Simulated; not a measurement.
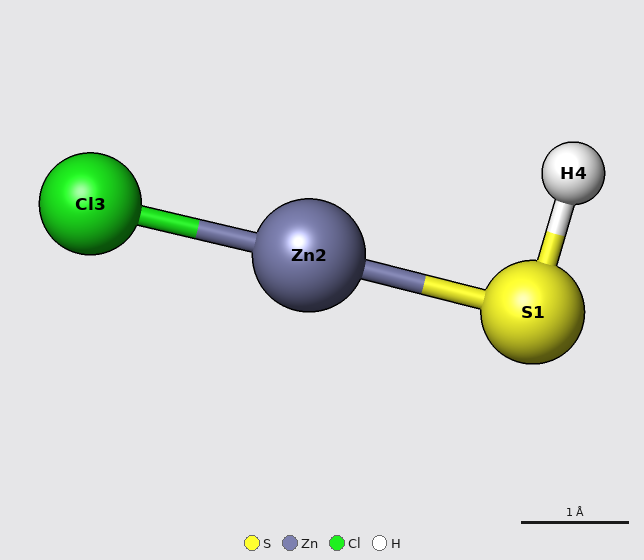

The geometry was computed by an optimisation with PBE-D4/def2-SVP. No frequency run is at hand to confirm it as a minimum.

What are the angles Zn2–S1–H4, S1–Zn2–Cl3?

```csv
angle,degrees
Zn2–S1–H4,91.6
S1–Zn2–Cl3,179.0
```

A run of the calculation behind this (4 atoms in its input) took 6.5 s on 4 threads of Arm Neoverse V2. The host was shared, so the time is rough. The program was a development build.
